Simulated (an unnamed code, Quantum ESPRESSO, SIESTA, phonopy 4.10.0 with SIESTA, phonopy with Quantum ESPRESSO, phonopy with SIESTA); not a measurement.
# LiSc (Pm-3m): phonons from several programs, part 2 of 2

Aim: the phonons of LiSc (Pm-3m) from the forces of several programs and bases.

Quantum ESPRESSO 7.5; DFT PBE, plane waves, GBRV ultrasoft pseudopotentials (first level; the others are named where they enter).

So far, highest frequency (cm⁻¹): step 5 (from forces to phonons, Quantum ESPRESSO PBE (own cell)) 358.

The structure was built from a prototype and need not be the compound's stable phase.

### Step 8. Force constants by phonopy, SIESTA PBE DZ (own cell)

Level of this step: DFT PBE, numerical atomic orbitals (DZ), PseudoDojo norm-conserving pseudopotentials converted to PSML (phonopy 4.10.0 with SIESTA).

phonons.py reads:

```python
import numpy as np
import phonopy

ph = phonopy.load('phonopy_disp.yaml', produce_fc=False, is_nac=False)
f = np.load('forces.npy')
ph.forces = f - f.mean(axis=1, keepdims=True)
ph.produce_force_constants()
ph.symmetrize_force_constants()
ph.run_mesh([2, 2, 2], is_gamma_center=True)
for q, w, x in zip(ph.mesh.qpoints, ph.mesh.weights, ph.mesh.frequencies):
    print('q', np.round(q, 4), 'weight', w, 'THz', np.round(x, 3))
ph.run_mesh([15, 15, 15], is_gamma_center=True)
ph.run_thermal_properties(temperatures=[100, 300], cutoff_frequency=0.05)
for t, F, S, C in zip(*ph.thermal_properties.thermal_properties):
    print(f'T {t:.0f} K  F {F:.3f} kJ/mol  S {S:.3f} J/K/mol  Cv {C:.3f} J/K/mol')
```

On the command line:

```bash
python phonons.py
```

What it wrote:

```text
q [0. 0. 0.] weight 1 THz [-0.    -0.    -0.    11.764 11.764 11.764]
q [-0.5  0.   0. ] weight 3 THz [ 3.6    4.205  4.205  9.434 10.206 10.206]
q [-0.5 -0.5  0. ] weight 3 THz [ 3.01   3.01   4.025 10.712 11.186 11.186]
q [-0.5 -0.5 -0.5] weight 1 THz [5.509 5.509 5.509 9.736 9.736 9.736]
T 100 K  F 7.856 kJ/mol  S 16.677 J/K/mol  Cv 23.503 J/K/mol
T 300 K  F 0.369 kJ/mol  S 55.022 J/K/mol  Cv 43.905 J/K/mol
```

Worked out from the results:

| Quantity | Value |
| --- | --- |
| share of modes beyond 3i cm⁻¹ on the dense interpolated mesh | 8.00e-4 |
| lowest frequency on the path | -13.31 cm⁻¹ |
| highest optical zone-centre mode (no LO-TO term) | 392.4 cm⁻¹ |
| lowest optical zone-centre mode | 392.4 cm⁻¹ |
| lowest mode on the q mesh (acoustic ones at the zone centre apart) | 100.4 cm⁻¹ |

No LO-TO term; unit eigenvectors of the mass-weighted matrix. Modes at Γ, with each element's share of the kinetic energy:

```csv
mode,frequency (cm⁻¹),symmetry,Li %,Sc %
1,0.0,T1u,13,87
2,0.0,T1u,13,87
3,0.0,T1u,13,87
4,392.4,T1u,87,13
5,392.4,T1u,87,13
6,392.4,T1u,87,13
```

Frequencies (cm⁻¹) at each irreducible wavevector; negative means imaginary. Frequencies by wavevector:

```csv
q (fractions),star,mode 1,mode 2,mode 3,mode 4,mode 5,mode 6
0 0 0,1,0,0,0,392.4,392.4,392.4
-0.5 0 0,3,120.1,140.3,140.3,314.7,340.4,340.4
-0.5 -0.5 0,3,100.4,100.4,134.3,357.3,373.1,373.1
-0.5 -0.5 -0.5,1,183.8,183.8,183.8,324.8,324.8,324.8
```

Phonopy, no LO-TO term. The phonon branches at the labelled points (cm⁻¹):

```csv
point,branch 1,branch 2,branch 3,branch 4,branch 5,branch 6
Γ,0,0,0,392,392,392
X,120,140,140,315,340,340
M,100,100,134,357,373,373
Γ,0,0,0,392,392,392
R,184,184,184,325,325,325
X,120,140,140,315,340,340
jump to R,184,184,184,325,325,325
M,100,100,134,357,373,373
```

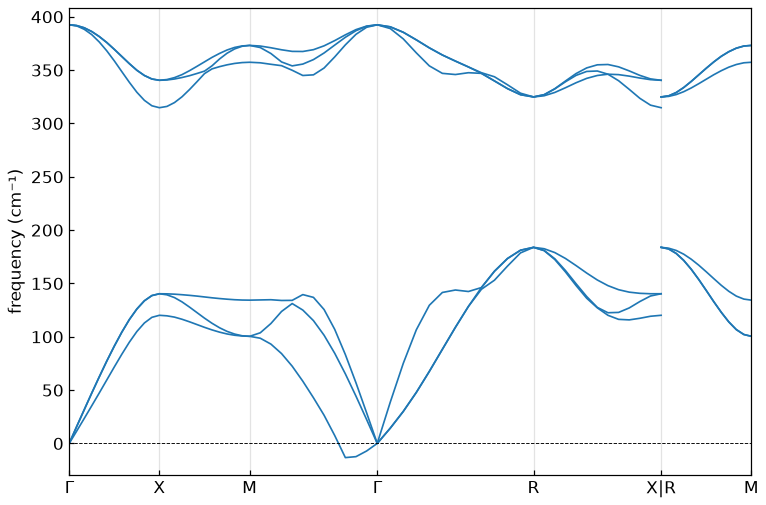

Phonon branches along the path.

The phonon density of states has structure finer than the step of the table below, so its rows give means over 25 cm⁻¹, whole bins alone (the curve runs from -23.7 to 414 cm⁻¹). Peaks (cm⁻¹: height): Li 350.9: 0.109; Sc 136.1: 0.0795.

Phonopy on the run's constants, 17x17x17 mesh, Gaussian sigma 3.1 cm-1. Phonon density of states against wavenumber; means over each step; values in 1/cm⁻¹/cell:

```csv
wavenumber (cm⁻¹),Li,Sc
0,3.7e-5,2.4e-4
25,3.2e-4,0.00214
50,6.7e-4,0.00479
75,0.00109,0.00914
100,0.00180,0.0202
125,0.00185,0.0441
150,6.0e-4,0.0285
175,7.0e-5,0.00441
200,0,1.7e-5
225,0,0
250,0,0
275,0,0
300,2.2e-5,0
325,0.00860,2.0e-4
350,0.0808,0.00349
375,0.0235,0.00265
400,7.0e-4,1.0e-4
```

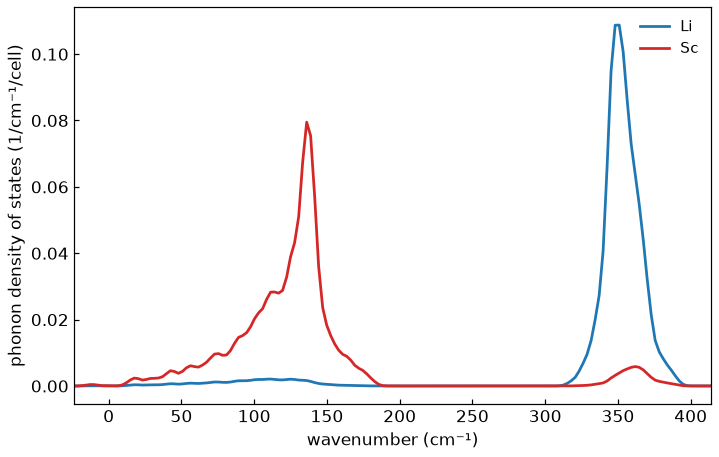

Phonon density of states against wavenumber.

The thermal lines of the log leave the imaginary modes out and are not taken as results.

The top of the spectrum, reached at another wavevector, goes from 358 cm⁻¹ in the first level to 392 cm⁻¹, in a cell 1.5 % smaller, which alone would push it that way. Between the solved points the interpolation dips to 13i cm⁻¹, which a larger supercell would have to confirm.

### Step 9. The two compared: Quantum ESPRESSO PBE GBRV ultrasoft 45 (own cell) and SIESTA PBE DZ (own cell)

Modes are matched by rank at each shared wavevector, so modes of unlike symmetry can be paired where their order differs.

The SIESTA run has an energy shift of 0.005 Ry.

Worked out from the results:

| Property | Result |
| --- | --- |
| root-mean-square difference | 29.38 cm⁻¹ |
| largest difference | 71.69 cm⁻¹ |
| root-mean-square difference on the path | 25.7 cm⁻¹ |
| largest difference on the path | 71.6 cm⁻¹ |

The 12 of 21 modes that differ most. Frequencies side by side:

```csv
q (reciprocal lattice),mode,Quantum ESPRESSO PBE GBRV ultrasoft 45 (own cell) (cm⁻¹),SIESTA PBE DZ (own cell) (cm⁻¹)
0 0 0,4,355.4,392.4
0 0 0,5,355.4,392.4
0 0 0,6,355.4,392.4
-0.5 0 0,2,123.5,140.3
-0.5 0 0,3,123.5,140.3
-0.5 -0.5 0,3,93.21,134.3
-0.5 -0.5 0,4,301.4,357.3
-0.5 -0.5 0,5,301.4,373.1
-0.5 -0.5 0,6,358.2,373.1
-0.5 -0.5 -0.5,4,292.9,324.8
-0.5 -0.5 -0.5,5,292.9,324.8
-0.5 -0.5 -0.5,6,292.9,324.8
```

Lines: Quantum ESPRESSO PBE GBRV ultrasoft 45 (own cell). The phonon branches at the labelled points (cm⁻¹):

```csv
point,branch 1,branch 2,branch 3,branch 4,branch 5,branch 6
Γ,0,0,0,355,355,355
X,112,124,124,307,339,339
M,93,93,93,302,302,358
Γ,0,0,0,355,355,355
R,182,182,182,293,293,293
X,112,124,124,307,339,339
R,182,182,182,293,293,293
M,93,93,93,302,302,358
```

The same for SIESTA PBE DZ (own cell):

(Unchanged from step 8.)

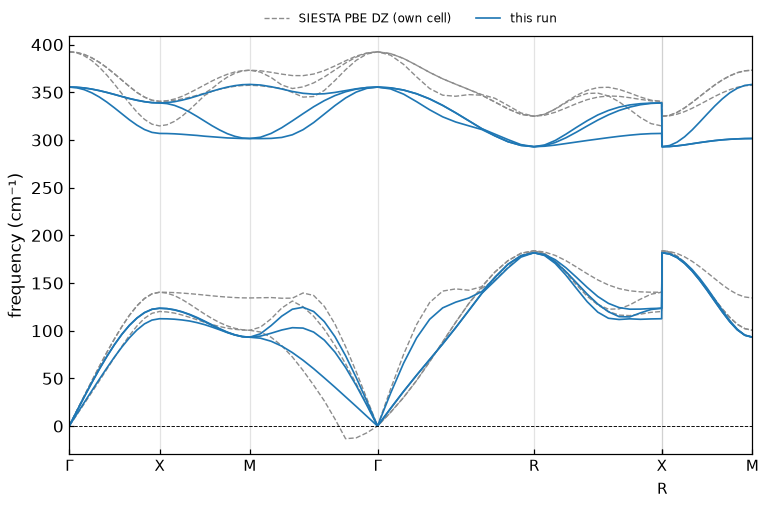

Phonon branches along the path; dashed: SIESTA PBE DZ (own cell).

Differences on the mesh leave out the acoustic modes at Γ and count each listed wavevector once.

The largest difference on the solved modes is 71.7 cm⁻¹, 20 % of the first level's highest frequency, between 301 and 373 cm⁻¹ as paired by rank. With one functional a miss of this size is no scatter between programs: it points to the atomic-orbital basis or the pseudopotentials of the second run.

### Step 10. Displaced cells, SIESTA PBE TZP

Strictly confined atomic orbitals (TZP) keep the basis small; forces then carry an error of the basis and a ripple from the real-space grid.

This step: DFT PBE, numerical atomic orbitals (TZP), PseudoDojo norm-conserving pseudopotentials converted to PSML (SIESTA 5.4.2).

forces.py reads:

```python
import os
import numpy as np
from ase.io import read, write
from ase.units import Rydberg
from ase.calculators.siesta import Siesta
from ase.calculators.siesta.parameters import Species
from glob import glob

def calculator(label):
    return Siesta(label='siesta', directory=label, command='mpirun -n 4 siesta < PREFIX.fdf > PREFIX.out', xc='PBE', basis_set='TZP',
                  energy_shift=0.01 * Rydberg, mesh_cutoff=800 * Rydberg, spin='non-polarized', pseudo_path=os.path.abspath('pseudo'), symlink_pseudos=True,
                  species=[Species(symbol=e, basis_set='TZP', pseudopotential=e + '.psml') for e in ['Li', 'Sc']],
                  fdf_arguments={'kgrid.MonkhorstPack': ['5 0 0 0.0', '0 5 0 0.0', '0 0 5 0.0'], 'SCF.DM.Tolerance': 1e-6, 'MaxSCFIterations': 200, 'SCF.MustConverge': True,
                                 'ElectronicTemperature': '0.1 eV', 'SCF.Mixer.Weight': 0.2, 'SCF.Mixer.History': 8, 'Diag.ParallelOverK': True, 'PAO.Polarization.NonPerturbative': True,
                                 'Grid.CellSampling': ['0.5 0.5 0.0', '0.5 0.0 0.5', '0.0 0.5 0.5']})

forces = []
for name in sorted(glob('POSCAR-*')):
    atoms = read(name, format='vasp')
    atoms.calc = calculator(name.replace('POSCAR', 'disp'))
    forces.append(atoms.get_forces())
    print(name, 'energy', round(atoms.get_potential_energy(), 6), 'eV  largest force', round(float(abs(forces[-1]).max()), 5), 'eV/A', flush=True)
np.save('forces.npy', np.array(forces))
```

POSCAR reads:

```
Li Sc
 1.0000000000000000
     3.4884989000000002    0.0000000000000000    0.0000000000000000
     0.0000000000000000    3.4884989000000002    0.0000000000000000
     0.0000000000000000    0.0000000000000000    3.4884989000000002
 Li  Sc 
   1   1
Direct
  0.0000000000000000  0.0000000000000000  0.0000000000000000
  0.5000000000000000  0.5000000000000000  0.5000000000000000
```

displace.py reads:

```python
import phonopy
from phonopy.interface.calculator import read_crystal_structure, write_supercells_with_displacements

cell, info = read_crystal_structure('POSCAR', interface_mode='vasp')
ph = phonopy.Phonopy(cell, supercell_matrix=[2, 2, 2], primitive_matrix='P')
ph.generate_displacements(distance=0.02)
write_supercells_with_displacements('vasp', ph.supercell, ph.supercells_with_displacements)
ph.save('phonopy_disp.yaml')
print(len(ph.supercells_with_displacements), 'displaced supercells of', len(ph.supercell), 'atoms')
```

On the command line:

```bash
python displace.py
python forces.py
```

What it wrote:

```text
POSCAR-001 energy -12092.933576 eV  largest force 0.05095 eV/A
POSCAR-002 energy -12092.93359 eV  largest force 0.05236 eV/A
```

Worked out from the results:

```yaml
net_force_left_over_by_displaced_cell: 3.00e-5, 0.00119 eV/Å
```

The largest force component is 0.052 eV/Å.

### Step 11. From forces to phonons, SIESTA PBE TZP

phonons.py is that of step 8.

On the command line:

```bash
python phonons.py
```

What it wrote:

```text
q [0. 0. 0.] weight 1 THz [-0.    -0.     0.    10.557 10.557 10.557]
q [-0.5  0.   0. ] weight 3 THz [ 3.119  3.657  3.657  9.197 10.068 10.068]
q [-0.5 -0.5  0. ] weight 3 THz [ 2.483  2.612  2.612  8.966  8.966 10.653]
q [-0.5 -0.5 -0.5] weight 1 THz [5.287 5.287 5.287 8.634 8.634 8.634]
T 100 K  F 6.942 kJ/mol  S 19.267 J/K/mol  Cv 25.902 J/K/mol
T 300 K  F -1.335 kJ/mol  S 59.667 J/K/mol  Cv 44.905 J/K/mol
```

Numbers from this step:

| Quantity | Value |
| --- | --- |
| share of modes beyond 3i cm⁻¹ on the dense interpolated mesh | 0 |
| mean frequency | 213.6 cm⁻¹ |
| Debye temperature (second moment) | 447 K |
| logarithmic mean frequency | 180.6 cm⁻¹ |
| lowest frequency on the path | 0 cm⁻¹ |
| highest optical zone-centre mode (no LO-TO term) | 352.2 cm⁻¹ |
| lowest optical zone-centre mode | 352.2 cm⁻¹ |
| lowest mode on the q mesh (acoustic ones at the zone centre apart) | 82.82 cm⁻¹ |
| zero-point energy per atom | 39.72 meV |
| heat capacity at 300 K | 22.46 J/(mol atoms K) |
| vibrational entropy at 300 K | 29.85 J/(mol atoms K) |

No LO-TO term; unit eigenvectors of the mass-weighted matrix. The modes at Γ (shares of kinetic energy by element, %):

```csv
mode,frequency (cm⁻¹),symmetry,Li %,Sc %
1,0.0,T1u,13,87
2,0.0,T1u,13,87
3,0.0,T1u,13,87
4,352.2,T1u,87,13
5,352.2,T1u,87,13
6,352.2,T1u,87,13
```

Frequencies (cm⁻¹) at each irreducible wavevector; negative means imaginary. Frequencies by wavevector:

```csv
q (fractions),star,mode 1,mode 2,mode 3,mode 4,mode 5,mode 6
0 0 0,1,0,0,0,352.2,352.2,352.2
-0.5 0 0,3,104,122,122,306.8,335.8,335.8
-0.5 -0.5 0,3,82.82,87.13,87.13,299.1,299.1,355.4
-0.5 -0.5 -0.5,1,176.4,176.4,176.4,288,288,288
```

The highest mode goes from 358.2 cm⁻¹ in the first level to 355.4 cm⁻¹ in the same cell.

### Step 12. The two compared: Quantum ESPRESSO PBE GBRV ultrasoft 45 (own cell) and SIESTA PBE TZP

Modes are paired by rank here, not by symmetry.

The SIESTA run has an energy shift of 0.01 Ry.

Numbers from this step:

- root-mean-square difference: 4.79 cm⁻¹
- largest difference: 10.3 cm⁻¹
- root-mean-square difference on the path: 4.3 cm⁻¹
- largest difference on the path: 10.3 cm⁻¹

The 12 of 21 modes that differ most. Frequencies side by side:

```csv
q (reciprocal lattice),mode,Quantum ESPRESSO PBE GBRV ultrasoft 45 (own cell) (cm⁻¹),SIESTA PBE TZP (cm⁻¹)
0 0 0,4,355.4,352.2
0 0 0,5,355.4,352.2
-0.5 0 0,1,112.5,104
-0.5 -0.5 0,1,93.12,82.82
-0.5 -0.5 0,2,93.21,87.13
-0.5 -0.5 0,3,93.21,87.13
-0.5 -0.5 -0.5,1,181.7,176.4
-0.5 -0.5 -0.5,2,181.7,176.4
-0.5 -0.5 -0.5,3,181.7,176.4
-0.5 -0.5 -0.5,4,292.9,288
-0.5 -0.5 -0.5,5,292.9,288
-0.5 -0.5 -0.5,6,292.9,288
```

Lines: Quantum ESPRESSO PBE GBRV ultrasoft 45 (own cell). The phonon branches at the labelled points (cm⁻¹):

```csv
point,branch 1,branch 2,branch 3,branch 4,branch 5,branch 6
Γ,0,0,0,355,355,355
X,112,124,124,307,339,339
M,93,93,93,302,302,358
Γ,0,0,0,355,355,355
R,182,182,182,293,293,293
X,112,124,124,307,339,339
R,182,182,182,293,293,293
M,93,93,93,302,302,358
```

The same for SIESTA PBE TZP:

```csv
point,branch 1,branch 2,branch 3,branch 4,branch 5,branch 6
Γ,0,0,0,352,352,352
X,104,122,122,307,336,336
M,83,87,87,299,299,355
Γ,0,0,0,352,352,352
R,176,176,176,288,288,288
X,104,122,122,307,336,336
R,176,176,176,288,288,288
M,83,87,87,299,299,355
```

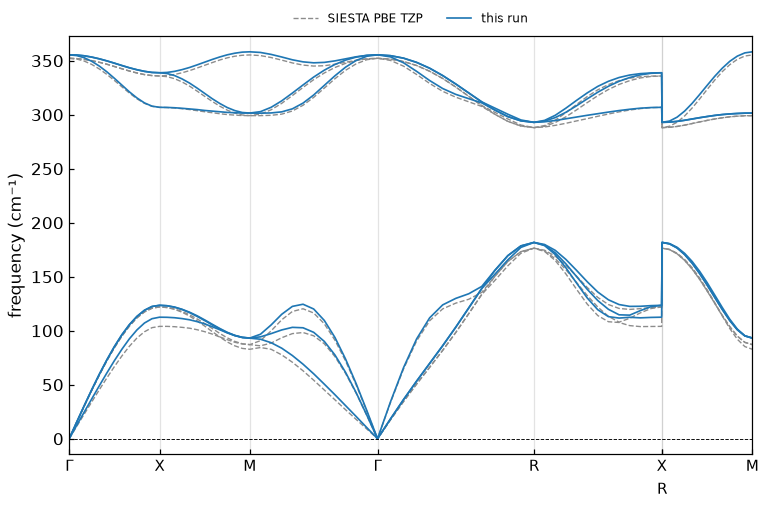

Phonon branches along the path; dashed: SIESTA PBE TZP.

Differences on the mesh leave out the acoustic modes at Γ and count each listed wavevector once.

The largest difference on the solved modes is 10.3 cm⁻¹, 2.9 % of the first level's highest frequency, between 93 and 83 cm⁻¹ as paired by rank.

### Step 13. The ladder

Results are set side by side.

No LO-TO term in any row. Ladder, by row:

```csv
level,volume (Å³/atom),highest (cm⁻¹),mean of the real modes (cm⁻¹),"deepest imaginary point, path included (cm⁻¹; 0: none)",zero-point energy (eV/cell),supercell
Quantum ESPRESSO PBE GBRV ultrasoft 45 (own cell),21.23,358.2,217.4,0,0.08084,2x2x2
SIESTA PBE DZ (own cell),20.9,392.4,236.3,-13.3,–,2x2x2
SIESTA PBE TZP,21.23,355.4,213.6,0,0.07944,2x2x2
```

The highest mode spans 355.4 to 392.4 cm⁻¹ over the rows.

### Step 14. Outcome

```
space group after relaxation                                                     : Pm-3m
highest optical zone-centre mode (no LO-TO term) (first level)                   : 355.4 cm⁻¹
lowest mode on the q mesh (acoustic ones at the zone centre apart) (first level) : 93.1 cm⁻¹
zero-point energy per atom (first level)                                         : 40.4 meV
heat capacity at 300 K (first level)                                             : 22.4 J/(mol atoms K)
highest frequency, Quantum ESPRESSO PBE GBRV ultrasoft 45 (own cell)             : 358.2 cm⁻¹
highest frequency, SIESTA PBE DZ (own cell)                                      : 392.4 cm⁻¹
highest frequency, SIESTA PBE TZP                                                : 355.4 cm⁻¹
```

In the first level's cell, SIESTA PBE TZP misses Quantum ESPRESSO PBE GBRV ultrasoft 45 by 1.3 % of its highest frequency (root mean square). Each in its own relaxed cell, SIESTA PBE DZ misses Quantum ESPRESSO PBE GBRV ultrasoft 45 by 8.2 % of its highest frequency (root mean square). With Quantum ESPRESSO PBE, LiSc is stable on the wavevectors solved, and its spectrum reaches 358 cm⁻¹. SIESTA PBE DZ (own cell) and SIESTA PBE TZP stand 9.0 % apart by the same measure. Where modes are paired by rank, a crossing of modes can hide larger changes than these shares show. These are harmonic frequencies at zero temperature: anharmonic shifts and linewidths and thermal expansion are left out. In a metal the frequencies hang on the k mesh and the smearing, most of all near Kohn anomalies. The q mesh stands for a supercell only 7.0 Å across, so branches between the solved wavevectors are rough. The structure is a hypothetical one, built on a prototype. The electrons are smeared by 0.1 eV in the forces, which acts like an electron temperature; in a metal or semimetal, modes can move by several per cent with it and with the k mesh.

[Host names and launcher messages were left out of these logs when they were recorded.]

[Logs are printed without paths, hosts, clocks, repeated set-up lines and the standing remarks that a program may print on its own settings, such as how far it seeks lower states.]

[Hosts, paths, dates, database ids (printed as entryN), source tags and the programs' standing remarks are cut or masked in the printed files.]
